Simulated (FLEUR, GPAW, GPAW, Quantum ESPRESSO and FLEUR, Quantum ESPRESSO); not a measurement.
## Cr2O3 (Eskolaite): one magnetic problem, 3 codes

Wanted: the spread between GPAW, Quantum ESPRESSO and FLEUR for the moments and order energies of Cr2O3 (Eskolaite).

Calculated with GPAW, Quantum ESPRESSO and FLEUR; PBE with U = 3.5 eV on Cr, collinear spins, no spin–orbit coupling, Fermi–Dirac smearing of 0.05 eV.

### 1. Starting point

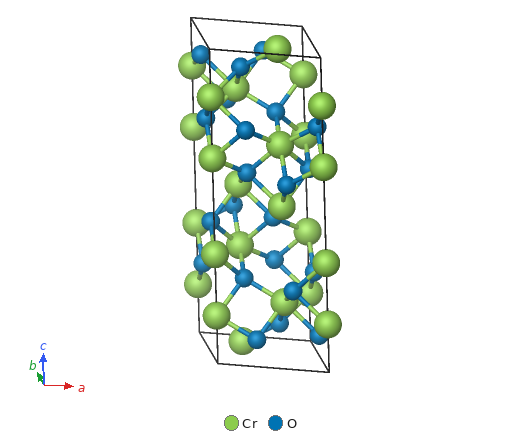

The starting structure, seen slightly off an axis (chromium green, oxygen blue). This picture shows the conventional cell, with its axes. Some periodic images of atoms are drawn too.

### 2. Parallel start in GPAW

Plane waves with the program's own PAW setups, which fix its choice of frozen core and projectors.

The input, order1.py:

```python
import json
import numpy as np
from ase import Atoms
from ase.parallel import paropen, parprint
from gpaw import GPAW

atoms = Atoms(['Cr', 'Cr', 'Cr', 'Cr', 'O', 'O', 'O', 'O', 'O', 'O'],
    cell=[[2.4785, 1.43096264, 4.53076667],
         [-2.4785, 1.43096264, 4.53076667],
         [0.0, -2.86192528, 4.53076667]],
    scaled_positions=[[0.34748, 0.34748, 0.34748],
         [0.15252, 0.15252, 0.15252],
         [0.65252, 0.65252, 0.65252],
         [0.84748, 0.84748, 0.84748],
         [0.5558, 0.9442, 0.25],
         [0.25, 0.5558, 0.9442],
         [0.9442, 0.25, 0.5558],
         [0.4442, 0.0558, 0.75],
         [0.75, 0.4442, 0.0558],
         [0.0558, 0.75, 0.4442]],
    pbc=True,
    magmoms=[3.0, 3.0, 3.0, 3.0, 0.0, 0.0, 0.0, 0.0, 0.0, 0.0])
atoms.calc = GPAW(mode={'name': 'pw', 'ecut': 700},
    xc='PBE',
    kpts={'size': (6, 6, 6), 'gamma': True},
    occupations={'name': 'fermi-dirac', 'width': 0.05},
    convergence={'density': 1e-05, 'energy': 1e-05},
    maxiter=200,
    setups={'Cr': ':d,3.5'},
    symmetry={'tolerance': 1e-4},
    txt='order1.txt')
e = atoms.get_potential_energy(force_consistent=True)
res = {'free_energy': e, 'energy_sigma0': atoms.get_potential_energy(), 'fermi_energy': atoms.calc.get_fermi_level()}
res['moments'] = atoms.get_magnetic_moments().tolist()
res['total'] = atoms.get_magnetic_moment()
parprint('site moments (muB):', np.round(res['moments'], 3))
parprint(f"total moment: {res['total']:.3f} muB")
parprint(f'free energy: {e:.6f} eV')
atoms.calc.write('order1.gpw')
n = atoms.calc.get_pseudo_density()
up, down = (atoms.calc.get_pseudo_density(spin=i) for i in (0, 1))
np.savez('grids.npz', density=n, spin=up - down)
with paropen('results.json', 'w') as f:
    json.dump(res, f)
```

The run is started by

```console
$ OMP_NUM_THREADS=1 mpirun -n 4 gpaw python order1.py > order1.log
```

Numbers of over 12 decimals in the logs are rounded to 6 here.

The program printed:

```text
site moments (muB): [ 2.884  2.884  2.884  2.884 -0.027 -0.027 -0.027 -0.027 -0.027 -0.027]
total moment: 12.000 muB
free energy: -84.268847 eV

--- order1.txt ---
Input parameters:
  mode=PW(ecut=700),
  convergence={'density': 1e-05, 'energy': 1e-05},
  kpts=MonkhorstPack(size=(6, 6, 6), gamma=True),
  maxiter=200,
  occupations=Occupations(name='fermi-dirac', width=0.05),
  setups={'Cr': ':d,3.5'},
  symmetry=Symmetry(tolerance=0.0001),
  xc=XC(name='PBE')

Diagonalizing LCAO Hamiltonian
Converting LCAO to pw mode

            Cr

          O Cr
                O
         O
               O
        O
            CrO

            Cr

Atoms  # Å, Bohr magnetons
|   | symbol |         x |         y |         z |    initial magnetic moments |
|---|--------|-----------|-----------|-----------|-----------------------------|
| 0 |     Cr |  0.000000 |  0.000000 |  4.723052 | ( 0.0000,  0.0000,  3.0000) |
| 1 |     Cr |  0.000000 | -0.000000 |  2.073098 | ( 0.0000,  0.0000,  3.0000) |
| 2 |     Cr | -0.000000 | -0.000000 |  8.869248 | ( 0.0000,  0.0000,  3.0000) |
| 3 |     Cr | -0.000000 | -0.000000 | 11.519202 | ( 0.0000,  0.0000,  3.0000) |
| 4 |      O | -0.962649 |  1.430963 |  7.928842 | ( 0.0000,  0.0000,  0.0000) |
| 5 |      O | -0.757925 | -1.549160 |  7.928842 | ( 0.0000,  0.0000,  0.0000) |
| 6 |      O |  1.720575 |  0.118198 |  7.928842 | ( 0.0000,  0.0000,  0.0000) |
| 7 |      O |  0.962649 | -1.430963 |  5.663458 | ( 0.0000,  0.0000,  0.0000) |
| 8 |      O |  0.757925 |  1.549160 |  5.663458 | ( 0.0000,  0.0000,  0.0000) |
[...]
Free energy:     -84.268847
  Extrapolated:    -84.268847

dipole moment: (-0.000000, 0.000000, 0.000305)  # |e|*Ang

Total magnetic moment: (0.000000, 0.000000, 12.000000)

Local magnetic moments
|        x |        y |         z |
|----------|----------|-----------|
| 0.000000 | 0.000000 |  2.883854 |  # Cr   0
| 0.000000 | 0.000000 |  2.883857 |  # Cr   1
| 0.000000 | 0.000000 |  2.883854 |  # Cr   2
| 0.000000 | 0.000000 |  2.883857 |  # Cr   3
| 0.000000 | 0.000000 | -0.026736 |  # O    4
| 0.000000 | 0.000000 | -0.026736 |  # O    5
| 0.000000 | 0.000000 | -0.026736 |  # O    6
| 0.000000 | 0.000000 | -0.026736 |  # O    7
| 0.000000 | 0.000000 | -0.026736 |  # O    8
| 0.000000 | 0.000000 | -0.026736 |  # O    9

Fermi level: 7.747
Eigenvalues  # (at kpt = [0.000, 0.000, 0.000])
| band index |      eig [eV] | occ [0-1] |      eig [eV] | occ [0-1] |
|------------|---------------|-----------|---------------|-----------|
|          0 |       -12.081 |     1.000 |       -12.036 |     1.000 |
|        ... |               |           |               |           |
|         22 |         4.021 |     1.000 |         5.656 |     1.000 |
|         23 |         4.381 |     1.000 |         5.713 |     1.000 |
|         24 |         4.392 |     1.000 |        10.573 |     0.000 |
|         25 |         4.606 |     1.000 |        11.023 |     0.000 |
[...]
|         35 |         6.347 |     1.000 |        12.661 |     0.000 |
|         36 |         9.922 |     0.000 |        12.706 |     0.000 |
|         37 |         9.928 |     0.000 |        12.709 |     0.000 |
|        ... |               |           |               |           |
|         47 |        17.164 |     0.000 |        19.394 |     0.000 |

Gap: 3.361 eV
Transition (v -> c):
  (s=0, k=29, n=35, [0.50, 0.17, 0.17]) -> (s=0, k=36, n=36, [0.50, 0.50, 0.00])
Direct/indirect transitions are different
Direct gap: 3.405 eV
Transition at: (s=0, k=20, n=35, [0.33, 0.33, 0.00])

[key lines of the parts left out:]
Converged in 16 steps
```

Spin moment in the augmentation sphere by atom:

```tsv
atom	spin moment in the augmentation sphere (μB)
Cr1	2.88
Cr2	2.88
Cr3	2.88
Cr4	2.88
O5	-0.03
O6	-0.03
O7	-0.03
O8	-0.03
O9	-0.03
O10	-0.03
```

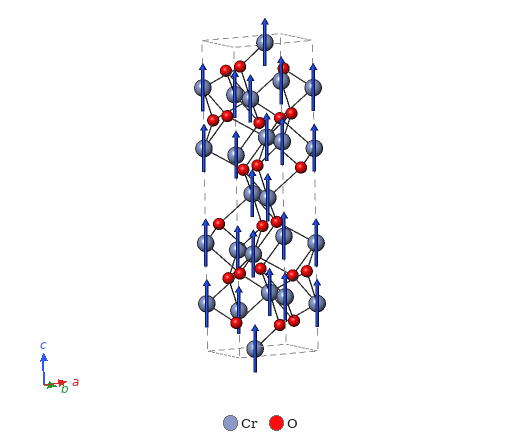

Spin moment in the augmentation sphere as arrows, the longest 2.88 μB. Up and down stand for the sign. Arrows give size and sign along the axis of quantisation, drawn up and down the page. Some periodic images of atoms are drawn too.

The run ends ferromagnetic, with a net moment of 12 μB a cell.

### 3. Quantum ESPRESSO: the parallel start

Plane waves with published pseudopotentials, named in the input.

The input, pw.in:

```
&CONTROL
  calculation = 'scf'
  prefix = 'pwscf'
  outdir = './tmp'
  pseudo_dir = './pseudo'
  disk_io = 'nowf'
/
&SYSTEM
  ibrav = 0
  celldm(1) = 8
  nat = 10
  ntyp = 2
  ecutwfc = 40
  ecutrho = 280
  nbnd = 66
  occupations = 'smearing'
  smearing = 'fd'
  degauss = 0.00367493
  nspin = 2
  starting_magnetization(1) = 0.2143
  starting_magnetization(2) = 0
/
&ELECTRONS
  conv_thr = 2d-08
  electron_maxstep = 150
  mixing_beta = 0.3
/
ATOMIC_SPECIES
Cr     51.9961 cr_pbe_v1.5.uspp.F.UPF
O      15.9990 o_pbe_v1.2.uspp.F.UPF
CELL_PARAMETERS alat
   0.5854607749856    0.3380159360411    1.0702385168308
  -0.5854607749856    0.3380159360411    1.0702385168308
   0.0000000000000   -0.6760318720822    1.0702385168308
ATOMIC_POSITIONS crystal
Cr      0.3474800000    0.3474800000    0.3474800000
Cr      0.1525200000    0.1525200000    0.1525200000
Cr      0.6525200000    0.6525200000    0.6525200000
Cr      0.8474800000    0.8474800000    0.8474800000
O       0.5558000000    0.9442000000    0.2500000000
O       0.2500000000    0.5558000000    0.9442000000
O       0.9442000000    0.2500000000    0.5558000000
O       0.4442000000    0.0558000000    0.7500000000
O       0.7500000000    0.4442000000    0.0558000000
O       0.0558000000    0.7500000000    0.4442000000
K_POINTS automatic
6 6 6 0 0 0
HUBBARD {ortho-atomic}
U Cr-3d 3.5000
```

The run is started by

```console
$ OMP_NUM_THREADS=1 mpirun -n 4 pw.x -nk 4 -in pw.in > pw.out
```

The program printed:

```text
Program PWSCF v.7.5 starts
     [... lines left out ...]
     number of atoms/cell      =           10
     [... lines left out ...]
     number of electrons       =        92.00
     number of Kohn-Sham states=           66
     kinetic-energy cutoff     =      40.0000  Ry
     charge density cutoff     =     280.0000  Ry
     scf convergence threshold =      2.0E-08
     [... lines left out ...]
     12 Sym. Ops., with inversion, found ( 6 have fractional translation)
     [... lines left out ...]
     number of k points=    32  Fermi-Dirac smearing, width (Ry)=  0.0037
     [... lines left out ...]
     iteration # 12     ecut=    40.00 Ry     beta= 0.30
     [... lines left out ...]
     Magnetic moment per site  (integrated on atomic sphere of radius R)
     atom   1 (R=0.191)  charge= 10.8487  magn=  2.4974
     atom   2 (R=0.191)  charge= 10.8487  magn=  2.4974
     atom   3 (R=0.191)  charge= 10.8487  magn=  2.4974
     atom   4 (R=0.191)  charge= 10.8487  magn=  2.4974
     atom   5 (R=0.191)  charge=  5.4946  magn= -0.0388
     atom   6 (R=0.191)  charge=  5.4946  magn= -0.0388
     atom   7 (R=0.191)  charge=  5.4946  magn= -0.0388
     atom   8 (R=0.191)  charge=  5.4946  magn= -0.0388
     atom   9 (R=0.191)  charge=  5.4946  magn= -0.0388
     atom  10 (R=0.191)  charge=  5.4946  magn= -0.0388
     [... lines left out ...]
     Tr[ns(  1)] (up, down, total) =   3.59433  0.54367  4.13801
     [... lines left out ...]
     Tr[ns(  2)] (up, down, total) =   3.59433  0.54367  4.13801
     [... lines left out ...]
     Tr[ns(  3)] (up, down, total) =   3.59433  0.54367  4.13801
     [... lines left out ...]
     Tr[ns(  4)] (up, down, total) =   3.59433  0.54367  4.13801
     [... lines left out ...]
     the Fermi energy is    12.8876 ev
!    total energy              =    -895.79977862 Ry
     estimated scf accuracy    <       0.00000002 Ry
     smearing contrib. (-TS)   =      -0.00000000 Ry
     [... lines left out ...]
     total magnetization       =    12.00 Bohr mag/cell
     absolute magnetization    =    12.62 Bohr mag/cell
     convergence has been achieved in  12 iterations
   JOB DONE.
```

It took 79 s on 4 MPI ranks of Intel Xeon Platinum 8488C (Sapphire Rapids), shared host; peak memory 0.75 GiB.

The run ends ferromagnetic, with a net moment of 12 μB a cell, as in GPAW.

(Continued in part 2 of 2.)

[Logs and program files are shortened in this print: banners, set-up blocks, solver, clock and traceback lines can be left out without a mark of their own.]

[Logs are printed without paths, hosts, clocks, repeated set-up lines and the standing remarks that a program may print on its own settings, such as how far it seeks lower states.]

[Hosts, paths, dates, database ids (printed as entryN), source tags and the programs' standing remarks are cut or masked in the printed files.]

[Where a cell is said to come from a database of computed structures, the database is the Materials Project.]
